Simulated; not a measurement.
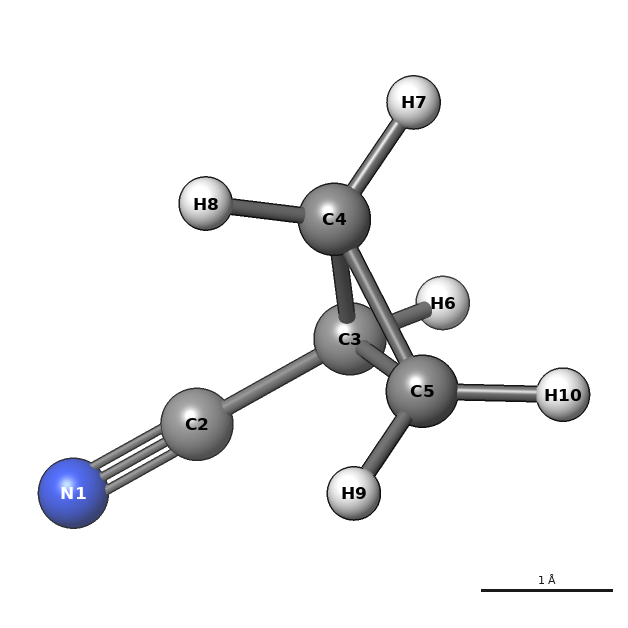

The view is orthographic, and the bar gives the scale. The computed structure is the end point of a PBE0-D4/def2-TZVP optimisation.

Write Cartesian coordinates in Å in the frame of the picture: x to the right, y up, z towards the viewer, origin at the mean of the atomic positions.

```xyz
10
C4H5N
N   -2.01  -1.20  -1.53
C   -1.06  -0.67  -1.14
C    0.11  -0.02  -0.65
C   -0.01   0.90   0.54
C    0.66  -0.42   0.69
H    0.82   0.26  -1.42
H    0.60   1.79   0.53
H   -1.00   1.02   0.97
H    0.14  -1.20   1.23
H    1.74  -0.45   0.78
```

Time and hardware: a run of the PBE0-D4/def2-TZVP relaxation behind this (10 atoms in its input) needed 11 s of wall time on 4 threads of Arm Neoverse V2. The host was shared with other jobs. The program was a development build.
